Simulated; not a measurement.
## Run report: CH₃ClFInO, molecular dynamics (part 1 of 3)

System: CH₃ClFInO.
Method: UHF/def2-SVP.

It belongs to a series of runs on one base structure; here: dynamics from the highest image of the converged band. Figures and captions count atoms from 1; the log counts them from 0 in places.

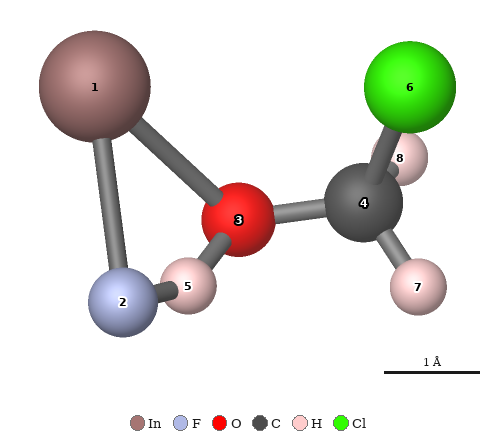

*The starting structure (ball-and-stick view, seen at a tilt; atoms are numbered from 1 in the order of the input). Sticks mark near contacts.*

### The input
```yaml
crystal:
  periodic: [false, false, false]
  atoms:
    - { symbol: In, position_ang: [-1.691179, -0.3219, -1.66492] }
    - { symbol: F, position_ang: [0.407594, -1.343966, -1.752502] }
    - { symbol: O, position_ang: [0.224397, 0.503087, -0.479019] }
    - { symbol: C, position_ang: [0.289986, 0.53697, 0.845813] }
    - { symbol: H, position_ang: [0.572378, -0.512121, -1.084096] }
    - { symbol: Cl, position_ang: [-1.114314, -0.458598, 1.6037] }
    - { symbol: H, position_ang: [1.176468, 0.068683, 1.267873] }
    - { symbol: H, position_ang: [0.134767, 1.527646, 1.26315] }
magnetization:
  spin_polarized: true
basis:
  gaussian: { orbitals: def2-SVP }
hamiltonian:
  xc: hf
md:
  timestep: 0.5
  n_steps: 200
  ensemble: nve
  temperature: 100.0
  initial_velocities: maxwell_boltzmann
  seed: 4608
```

Machine: 2 threads of Intel Xeon (Sapphire Rapids), 16 GiB of memory available, shared host.

Command:
```bash
dft run input.yaml --threads 2 --pin off --max-ram 3072MiB --backend cpu --events-out ev --progress --plain --runs-dir out
```

### What the program printed
```
Engine: dft, x86_64-unknown-linux-gnu
Functional definition: HF
  exchange = exact_x
  correlation = 0
1158 factors; integrals over basis functions are off by at most 3.9e-4 eV
mean field evaluation 1: about -23462.9763 eV, gradient 2.6e1 eV
mean field evaluation 2: about -23463.0923 eV, gradient 2.6e1 eV
mean field evaluation 4: about -23465.8275 eV, gradient 1.8e0 eV
mean field evaluation 8: about -23465.8622 eV, gradient 2.2e-1 eV
mean field evaluation 16: about -23465.5742 eV, gradient 1.7e0 eV
mean field evaluation 32: about -23465.7215 eV, gradient 5.4e-1 eV
mean field -23465.86254112 eV, -862.3545426531 hartree, gradient 4.6e-5 eV, S^2 0.000000; 0 other end points of the search recorded, 0 dependent functions left out
the calculation of the forces begins
reference -23465.86254112 eV, -862.3545426531 hartree; 32, 32 occupied and 69, 69 virtual orbitals, 1158 factors
md step     0: t =     0.00 fs  T =   100.0 K  F+E_penalty+E_count = -23465.86254112 eV  E_kin = 0.077556 eV  conserved = -23465.78498512 eV  (90 SCF iters)
these checks for a lower state are left out or cut short: starts, cluster_reference, orbital_swaps, neighbouring_geometries, increment
1158 factors; integrals over basis functions are off by at most 3.9e-4 eV
mean field -23465.86100240 eV, -862.3544861062 hartree, gradient 6.9e-5 eV, S^2 0.000000; 0 other end points of the search recorded, 0 dependent functions left out
the calculation of the forces begins
reference -23465.86100240 eV, -862.3544861062 hartree; 32, 32 occupied and 69, 69 virtual orbitals, 1158 factors
md step     1: t =     0.50 fs  T =    98.0 K  F+E_penalty+E_count = -23465.86100240 eV  E_kin = 0.076037 eV  conserved = -23465.78496586 eV  (65 SCF iters)
[... from here on the SCF iterations and repeated set-up lines of each step are left out, up to the last step ...]
md step     2: t =     1.00 fs  T =    92.6 K  F+E_penalty+E_count = -23465.85672778 eV  E_kin = 0.071810 eV  conserved = -23465.78491814 eV  (51 SCF iters)
md step     3: t =     1.50 fs  T =    84.6 K  F+E_penalty+E_count = -23465.85046262 eV  E_kin = 0.065608 eV  conserved = -23465.78485449 eV  (60 SCF iters)
md step     4: t =     2.00 fs  T =    75.3 K  F+E_penalty+E_count = -23465.84320576 eV  E_kin = 0.058416 eV  conserved = -23465.78478997 eV  (57 SCF iters)
md step     5: t =     2.50 fs  T =    66.1 K  F+E_penalty+E_count = -23465.83597273 eV  E_kin = 0.051235 eV  conserved = -23465.78473800 eV  (51 SCF iters)
md step     6: t =     3.00 fs  T =    57.9 K  F+E_penalty+E_count = -23465.82958418 eV  E_kin = 0.044877 eV  conserved = -23465.78470695 eV  (51 SCF iters)
md step     7: t =     3.50 fs  T =    51.4 K  F+E_penalty+E_count = -23465.82453194 eV  E_kin = 0.039833 eV  conserved = -23465.78469882 eV  (43 SCF iters)
md step     8: t =     4.00 fs  T =    46.7 K  F+E_penalty+E_count = -23465.82094908 eV  E_kin = 0.036240 eV  conserved = -23465.78470880 eV  (53 SCF iters)
md step     9: t =     4.50 fs  T =    43.8 K  F+E_penalty+E_count = -23465.81868556 eV  E_kin = 0.033958 eV  conserved = -23465.78472732 eV  (53 SCF iters)
md step    10: t =     5.00 fs  T =    42.2 K  F+E_penalty+E_count = -23465.81745988 eV  E_kin = 0.032717 eV  conserved = -23465.78474311 eV  (53 SCF iters)
md step    11: t =     5.50 fs  T =    41.6 K  F+E_penalty+E_count = -23465.81703459 eV  E_kin = 0.032287 eV  conserved = -23465.78474760 eV  (56 SCF iters)
md step    12: t =     6.00 fs  T =    42.0 K  F+E_penalty+E_count = -23465.81734768 eV  E_kin = 0.032609 eV  conserved = -23465.78473887 eV  (55 SCF iters)
md step    13: t =     6.50 fs  T =    43.6 K  F+E_penalty+E_count = -23465.81853973 eV  E_kin = 0.033817 eV  conserved = -23465.78472310 eV  (44 SCF iters)
md step    14: t =     7.00 fs  T =    46.6 K  F+E_penalty+E_count = -23465.82085341 eV  E_kin = 0.036140 eV  conserved = -23465.78471298 eV  (53 SCF iters)
md step    15: t =     7.50 fs  T =    51.2 K  F+E_penalty+E_count = -23465.82443738 eV  E_kin = 0.039716 eV  conserved = -23465.78472170 eV  (41 SCF iters)
md step    16: t =     8.00 fs  T =    57.2 K  F+E_penalty+E_count = -23465.82914378 eV  E_kin = 0.044388 eV  conserved = -23465.78475609 eV  (43 SCF iters)
md step    17: t =     8.50 fs  T =    64.0 K  F+E_penalty+E_count = -23465.83442498 eV  E_kin = 0.049613 eV  conserved = -23465.78481220 eV  (52 SCF iters)
md step    18: t =     9.00 fs  T =    70.3 K  F+E_penalty+E_count = -23465.83939757 eV  E_kin = 0.054522 eV  conserved = -23465.78487583 eV  (52 SCF iters)
md step    19: t =     9.50 fs  T =    75.0 K  F+E_penalty+E_count = -23465.84306344 eV  E_kin = 0.058135 eV  conserved = -23465.78492809 eV  (54 SCF iters)
md step    20: t =    10.00 fs  T =    76.9 K  F+E_penalty+E_count = -23465.84460206 eV  E_kin = 0.059649 eV  conserved = -23465.78495318 eV  (53 SCF iters)
md step    21: t =    10.50 fs  T =    75.7 K  F+E_penalty+E_count = -23465.84361727 eV  E_kin = 0.058673 eV  conserved = -23465.78494407 eV  (53 SCF iters)
md step    22: t =    11.00 fs  T =    71.4 K  F+E_penalty+E_count = -23465.84024830 eV  E_kin = 0.055344 eV  conserved = -23465.78490438 eV  (54 SCF iters)
md step    23: t =    11.50 fs  T =    64.8 K  F+E_penalty+E_count = -23465.83511623 eV  E_kin = 0.050270 eV  conserved = -23465.78484601 eV  (53 SCF iters)
md step    24: t =    12.00 fs  T =    57.2 K  F+E_penalty+E_count = -23465.82913843 eV  E_kin = 0.044354 eV  conserved = -23465.78478476 eV  (52 SCF iters)
md step    25: t =    12.50 fs  T =    49.7 K  F+E_penalty+E_count = -23465.82328046 eV  E_kin = 0.038545 eV  conserved = -23465.78473562 eV  (56 SCF iters)
md step    26: t =    13.00 fs  T =    43.3 K  F+E_penalty+E_count = -23465.81832112 eV  E_kin = 0.033613 eV  conserved = -23465.78470825 eV  (51 SCF iters)
md step    27: t =    13.50 fs  T =    38.7 K  F+E_penalty+E_count = -23465.81469482 eV  E_kin = 0.029989 eV  conserved = -23465.78470578 eV  (53 SCF iters)
md step    28: t =    14.00 fs  T =    35.7 K  F+E_penalty+E_count = -23465.81244375 eV  E_kin = 0.027720 eV  conserved = -23465.78472381 eV  (53 SCF iters)
md step    29: t =    14.50 fs  T =    34.2 K  F+E_penalty+E_count = -23465.81128892 eV  E_kin = 0.026537 eV  conserved = -23465.78475202 eV  (54 SCF iters)
md step    30: t =    15.00 fs  T =    33.5 K  F+E_penalty+E_count = -23465.81079473 eV  E_kin = 0.026018 eV  conserved = -23465.78477699 eV  (55 SCF iters)
md step    31: t =    15.50 fs  T =    33.3 K  F+E_penalty+E_count = -23465.81057755 eV  E_kin = 0.025790 eV  conserved = -23465.78478721 eV  (40 SCF iters)
md step    32: t =    16.00 fs  T =    33.1 K  F+E_penalty+E_count = -23465.81048539 eV  E_kin = 0.025708 eV  conserved = -23465.78477741 eV  (41 SCF iters)
md step    33: t =    16.50 fs  T =    33.4 K  F+E_penalty+E_count = -23465.81067740 eV  E_kin = 0.025926 eV  conserved = -23465.78475165 eV  (42 SCF iters)
md step    34: t =    17.00 fs  T =    34.6 K  F+E_penalty+E_count = -23465.81155746 eV  E_kin = 0.026835 eV  conserved = -23465.78472262 eV  (87 SCF iters)
md step    35: t =    17.50 fs  T =    37.2 K  F+E_penalty+E_count = -23465.81357386 eV  E_kin = 0.028867 eV  conserved = -23465.78470712 eV  (42 SCF iters)
md step    36: t =    18.00 fs  T =    41.6 K  F+E_penalty+E_count = -23465.81696085 eV  E_kin = 0.032243 eV  conserved = -23465.78471806 eV  (56 SCF iters)
md step    37: t =    18.50 fs  T =    47.4 K  F+E_penalty+E_count = -23465.82154103 eV  E_kin = 0.036783 eV  conserved = -23465.78475777 eV  (41 SCF iters)
md step    38: t =    19.00 fs  T =    54.0 K  F+E_penalty+E_count = -23465.82669042 eV  E_kin = 0.041874 eV  conserved = -23465.78481631 eV  (53 SCF iters)
md step    39: t =    19.50 fs  T =    60.1 K  F+E_penalty+E_count = -23465.83149460 eV  E_kin = 0.046620 eV  conserved = -23465.78487509 eV  (55 SCF iters)
md step    40: t =    20.00 fs  T =    64.6 K  F+E_penalty+E_count = -23465.83503557 eV  E_kin = 0.050121 eV  conserved = -23465.78491489 eV  (56 SCF iters)
md step    41: t =    20.50 fs  T =    66.7 K  F+E_penalty+E_count = -23465.83668871 eV  E_kin = 0.051765 eV  conserved = -23465.78492379 eV  (53 SCF iters)
md step    42: t =    21.00 fs  T =    66.3 K  F+E_penalty+E_count = -23465.83631255 eV  E_kin = 0.051412 eV  conserved = -23465.78490041 eV  (52 SCF iters)
md step    43: t =    21.50 fs  T =    63.7 K  F+E_penalty+E_count = -23465.83427157 eV  E_kin = 0.049418 eV  conserved = -23465.78485353 eV  (54 SCF iters)
md step    44: t =    22.00 fs  T =    60.0 K  F+E_penalty+E_count = -23465.83129982 eV  E_kin = 0.046501 eV  conserved = -23465.78479844 eV  (54 SCF iters)
md step    45: t =    22.50 fs  T =    56.1 K  F+E_penalty+E_count = -23465.82826531 eV  E_kin = 0.043514 eV  conserved = -23465.78475086 eV  (42 SCF iters)
md step    46: t =    23.00 fs  T =    53.1 K  F+E_penalty+E_count = -23465.82591911 eV  E_kin = 0.041196 eV  conserved = -23465.78472310 eV  (54 SCF iters)
md step    47: t =    23.50 fs  T =    51.5 K  F+E_penalty+E_count = -23465.82469998 eV  E_kin = 0.039979 eV  conserved = -23465.78472081 eV  (53 SCF iters)
md step    48: t =    24.00 fs  T =    51.5 K  F+E_penalty+E_count = -23465.82464551 eV  E_kin = 0.039904 eV  conserved = -23465.78474165 eV  (53 SCF iters)
md step    49: t =    24.50 fs  T =    52.4 K  F+E_penalty+E_count = -23465.82542945 eV  E_kin = 0.040653 eV  conserved = -23465.78477616 eV  (54 SCF iters)
md step    50: t =    25.00 fs  T =    53.8 K  F+E_penalty+E_count = -23465.82651276 eV  E_kin = 0.041702 eV  conserved = -23465.78481032 eV  (53 SCF iters)
md step    51: t =    25.50 fs  T =    54.8 K  F+E_penalty+E_count = -23465.82736513 eV  E_kin = 0.042535 eV  conserved = -23465.78482998 eV  (53 SCF iters)
md step    52: t =    26.00 fs  T =    55.3 K  F+E_penalty+E_count = -23465.82768643 eV  E_kin = 0.042860 eV  conserved = -23465.78482606 eV  (53 SCF iters)
md step    53: t =    26.50 fs  T =    55.1 K  F+E_penalty+E_count = -23465.82754583 eV  E_kin = 0.042747 eV  conserved = -23465.78479906 eV  (54 SCF iters)
md step    54: t =    27.00 fs  T =    54.9 K  F+E_penalty+E_count = -23465.82737111 eV  E_kin = 0.042611 eV  conserved = -23465.78476022 eV  (54 SCF iters)
md step    55: t =    27.50 fs  T =    55.5 K  F+E_penalty+E_count = -23465.82777167 eV  E_kin = 0.043044 eV  conserved = -23465.78472808 eV  (62 SCF iters)
md step    56: t =    28.00 fs  T =    57.4 K  F+E_penalty+E_count = -23465.82925213 eV  E_kin = 0.044532 eV  conserved = -23465.78472053 eV  (61 SCF iters)
md step    57: t =    28.50 fs  T =    60.8 K  F+E_penalty+E_count = -23465.83193701 eV  E_kin = 0.047190 eV  conserved = -23465.78474656 eV  (61 SCF iters)
md step    58: t =    29.00 fs  T =    65.3 K  F+E_penalty+E_count = -23465.83543616 eV  E_kin = 0.050635 eV  conserved = -23465.78480122 eV  (61 SCF iters)
md step    59: t =    29.50 fs  T =    69.7 K  F+E_penalty+E_count = -23465.83892370 eV  E_kin = 0.054056 eV  conserved = -23465.78486732 eV  (61 SCF iters)
md step    60: t =    30.00 fs  T =    72.8 K  F+E_penalty+E_count = -23465.84140372 eV  E_kin = 0.056481 eV  conserved = -23465.78492271 eV  (49 SCF iters)
md step    61: t =    30.50 fs  T =    73.6 K  F+E_penalty+E_count = -23465.84205312 eV  E_kin = 0.057104 eV  conserved = -23465.78494923 eV  (49 SCF iters)
md step    62: t =    31.00 fs  T =    71.7 K  F+E_penalty+E_count = -23465.84050745 eV  E_kin = 0.055570 eV  conserved = -23465.78493769 eV  (51 SCF iters)
md step    63: t =    31.50 fs  T =    67.2 K  F+E_penalty+E_count = -23465.83699975 eV  E_kin = 0.052109 eV  conserved = -23465.78489058 eV  (62 SCF iters)
md step    64: t =    32.00 fs  T =    61.2 K  F+E_penalty+E_count = -23465.83232070 eV  E_kin = 0.047501 eV  conserved = -23465.78481958 eV  (60 SCF iters)
md step    65: t =    32.50 fs  T =    55.3 K  F+E_penalty+E_count = -23465.82763022 eV  E_kin = 0.042888 eV  conserved = -23465.78474232 eV  (61 SCF iters)
md step    66: t =    33.00 fs  T =    50.9 K  F+E_penalty+E_count = -23465.82417350 eV  E_kin = 0.039495 eV  conserved = -23465.78467870 eV  (56 SCF iters)
md step    67: t =    33.50 fs  T =    49.4 K  F+E_penalty+E_count = -23465.82296425 eV  E_kin = 0.038318 eV  conserved = -23465.78464672 eV  (88 SCF iters)
md step    68: t =    34.00 fs  T =    51.4 K  F+E_penalty+E_count = -23465.82450424 eV  E_kin = 0.039847 eV  conserved = -23465.78465763 eV  (53 SCF iters)
md step    69: t =    34.50 fs  T =    56.6 K  F+E_penalty+E_count = -23465.82861522 eV  E_kin = 0.043904 eV  conserved = -23465.78471111 eV  (54 SCF iters)
md step    70: t =    35.00 fs  T =    64.0 K  F+E_penalty+E_count = -23465.83445308 eV  E_kin = 0.049660 eV  conserved = -23465.78479355 eV  (43 SCF iters)
md step    71: t =    35.50 fs  T =    72.0 K  F+E_penalty+E_count = -23465.84072848 eV  E_kin = 0.055847 eV  conserved = -23465.78488100 eV  (43 SCF iters)
md step    72: t =    36.00 fs  T =    78.8 K  F+E_penalty+E_count = -23465.84608333 eV  E_kin = 0.061137 eV  conserved = -23465.78494660 eV  (53 SCF iters)
md step    73: t =    36.50 fs  T =    83.2 K  F+E_penalty+E_count = -23465.84950027 eV  E_kin = 0.064529 eV  conserved = -23465.78497172 eV  (53 SCF iters)
md step    74: t =    37.00 fs  T =    84.6 K  F+E_penalty+E_count = -23465.85058830 eV  E_kin = 0.065636 eV  conserved = -23465.78495278 eV  (54 SCF iters)
md step    75: t =    37.50 fs  T =    83.5 K  F+E_penalty+E_count = -23465.84963600 eV  E_kin = 0.064734 eV  conserved = -23465.78490234 eV  (54 SCF iters)
md step    76: t =    38.00 fs  T =    80.7 K  F+E_penalty+E_count = -23465.84741872 eV  E_kin = 0.062576 eV  conserved = -23465.78484283 eV  (55 SCF iters)
md step    77: t =    38.50 fs  T =    77.4 K  F+E_penalty+E_count = -23465.84485536 eV  E_kin = 0.060059 eV  conserved = -23465.78479608 eV  (56 SCF iters)
md step    78: t =    39.00 fs  T =    74.7 K  F+E_penalty+E_count = -23465.84267392 eV  E_kin = 0.057900 eV  conserved = -23465.78477385 eV  (51 SCF iters)
md step    79: t =    39.50 fs  T =    72.8 K  F+E_penalty+E_count = -23465.84122912 eV  E_kin = 0.056455 eV  conserved = -23465.78477420 eV  (50 SCF iters)
md step    80: t =    40.00 fs  T =    71.9 K  F+E_penalty+E_count = -23465.84052773 eV  E_kin = 0.055743 eV  conserved = -23465.78478513 eV  (54 SCF iters)
md step    81: t =    40.50 fs  T =    71.7 K  F+E_penalty+E_count = -23465.84040878 eV  E_kin = 0.055616 eV  conserved = -23465.78479262 eV  (51 SCF iters)
md step    82: t =    41.00 fs  T =    72.2 K  F+E_penalty+E_count = -23465.84075692 eV  E_kin = 0.055968 eV  conserved = -23465.78478854 eV  (58 SCF iters)
md step    83: t =    41.50 fs  T =    73.3 K  F+E_penalty+E_count = -23465.84162926 eV  E_kin = 0.056855 eV  conserved = -23465.78477422 eV  (52 SCF iters)
md step    84: t =    42.00 fs  T =    75.4 K  F+E_penalty+E_count = -23465.84323708 eV  E_kin = 0.058477 eV  conserved = -23465.78476012 eV  (51 SCF iters)
md step    85: t =    42.50 fs  T =    78.7 K  F+E_penalty+E_count = -23465.84579594 eV  E_kin = 0.061036 eV  conserved = -23465.78475957 eV  (51 SCF iters)
md step    86: t =    43.00 fs  T =    83.2 K  F+E_penalty+E_count = -23465.84932327 eV  E_kin = 0.064540 eV  conserved = -23465.78478319 eV  (66 SCF iters)
md step    87: t =    43.50 fs  T =    88.5 K  F+E_penalty+E_count = -23465.85347987 eV  E_kin = 0.068647 eV  conserved = -23465.78483267 eV  (64 SCF iters)
md step    88: t =    44.00 fs  T =    93.7 K  F+E_penalty+E_count = -23465.85754893 eV  E_kin = 0.072652 eV  conserved = -23465.78489713 eV  (61 SCF iters)
md step    89: t =    44.50 fs  T =    97.5 K  F+E_penalty+E_count = -23465.86060672 eV  E_kin = 0.075653 eV  conserved = -23465.78495408 eV  (60 SCF iters)
md step    90: t =    45.00 fs  T =    99.1 K  F+E_penalty+E_count = -23465.86186894 eV  E_kin = 0.076893 eV  conserved = -23465.78497586 eV  (61 SCF iters)
md step    91: t =    45.50 fs  T =    98.2 K  F+E_penalty+E_count = -23465.86110146 eV  E_kin = 0.076158 eV  conserved = -23465.78494344 eV  (59 SCF iters)
md step    92: t =    46.00 fs  T =    95.5 K  F+E_penalty+E_count = -23465.85888931 eV  E_kin = 0.074028 eV  conserved = -23465.78486118 eV  (61 SCF iters)
md step    93: t =    46.50 fs  T =    92.6 K  F+E_penalty+E_count = -23465.85655218 eV  E_kin = 0.071791 eV  conserved = -23465.78476137 eV  (56 SCF iters)
md step    94: t =    47.00 fs  T =    91.5 K  F+E_penalty+E_count = -23465.85564763 eV  E_kin = 0.070957 eV  conserved = -23465.78469091 eV  (55 SCF iters)
md step    95: t =    47.50 fs  T =    93.6 K  F+E_penalty+E_count = -23465.85726692 eV  E_kin = 0.072582 eV  conserved = -23465.78468446 eV  (42 SCF iters)
md step    96: t =    48.00 fs  T =    99.0 K  F+E_penalty+E_count = -23465.86151116 eV  E_kin = 0.076766 eV  conserved = -23465.78474517 eV  (54 SCF iters)
md step    97: t =    48.50 fs  T =   106.5 K  F+E_penalty+E_count = -23465.86743477 eV  E_kin = 0.082588 eV  conserved = -23465.78484638 eV  (55 SCF iters)
md step    98: t =    49.00 fs  T =   114.1 K  F+E_penalty+E_count = -23465.87343710 eV  E_kin = 0.088487 eV  conserved = -23465.78495046 eV  (63 SCF iters)
md step    99: t =    49.50 fs  T =   119.7 K  F+E_penalty+E_count = -23465.87783636 eV  E_kin = 0.092810 eV  conserved = -23465.78502678 eV  (63 SCF iters)
md step   100: t =    50.00 fs  T =   121.6 K  F+E_penalty+E_count = -23465.87935756 eV  E_kin = 0.094299 eV  conserved = -23465.78505881 eV  (85 SCF iters)
md step   101: t =    50.50 fs  T =   119.1 K  F+E_penalty+E_count = -23465.87741594 eV  E_kin = 0.092374 eV  conserved = -23465.78504237 eV  (66 SCF iters)
md step   102: t =    51.00 fs  T =   112.5 K  F+E_penalty+E_count = -23465.87220548 eV  E_kin = 0.087224 eV  conserved = -23465.78498177 eV  (54 SCF iters)
md step   103: t =    51.50 fs  T =   102.8 K  F+E_penalty+E_count = -23465.86463886 eV  E_kin = 0.079751 eV  conserved = -23465.78488836 eV  (54 SCF iters)
md step   104: t =    52.00 fs  T =    92.0 K  F+E_penalty+E_count = -23465.85616846 eV  E_kin = 0.071389 eV  conserved = -23465.78477902 eV  (54 SCF iters)
md step   105: t =    52.50 fs  T =    82.3 K  F+E_penalty+E_count = -23465.84851329 eV  E_kin = 0.063839 eV  conserved = -23465.78467427 eV  (53 SCF iters)
md step   106: t =    53.00 fs  T =    75.7 K  F+E_penalty+E_count = -23465.84332493 eV  E_kin = 0.058729 eV  conserved = -23465.78459572 eV  (55 SCF iters)
```

Cost: the run behind this (8 atoms in its input) took 6.7 min of wall time on 2 threads of Intel Xeon Platinum 8488C (Sapphire Rapids). The machine was shared, and the program was a development build.
